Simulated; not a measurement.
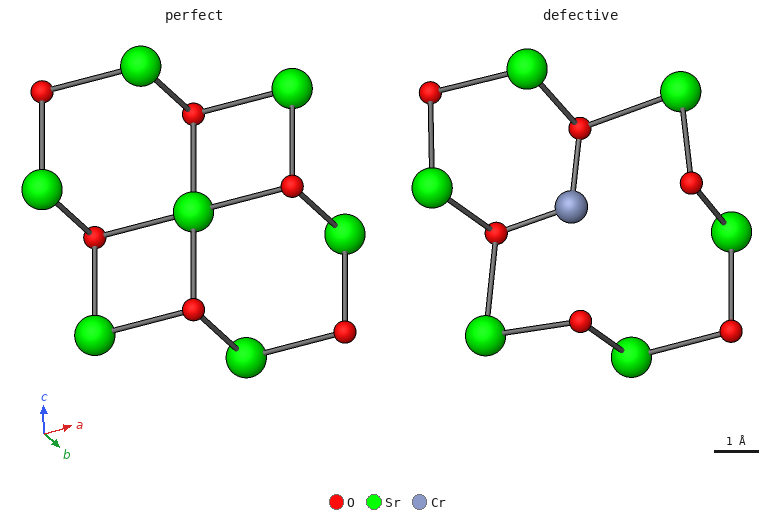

Left: perfect SrO. Right: the same region with one point defect, after relaxing the atoms in a supercell of 64 sites. The picture is a ball-and-stick view of the atoms within 4.6 Å of one point, in a slice 3.4 Å thick across the line of sight, seen from a free direction.

Theory: DFT, PBEsol, PAW, plane waves. (plane-wave cutoff 420 eV; k-point mesh 1 × 1 × 1; mesh shifted by (0.25, 0.25, 0.25); no spin polarisation) Fermi-Dirac smearing of 0.01 eV. The axes drawn are those of the host's conventional cell.

Which defect is it?

A strontium atom is replaced by chromium.

The charge state of the cell is 0.

How does the lattice respond?

In the host the Sr atom has 6 O at 2.56 Å; the Cr atom ends with 3 O at 1.82 Å. Of the host's atoms, an oxygen atom moves furthest from its site, by 0.36 Å. The Cr atom itself moves 0.91 Å from where it was put.

Limits of the set-up: an element that often carries a moment was run without spin polarisation.

Cost: the PBEsol relaxation behind this (64 atoms in its input) took 11 s (wall time) on one NVIDIA GB200 GPU, with 8 threads of Arm Neoverse V2. The machine was shared, and the program was a development build.
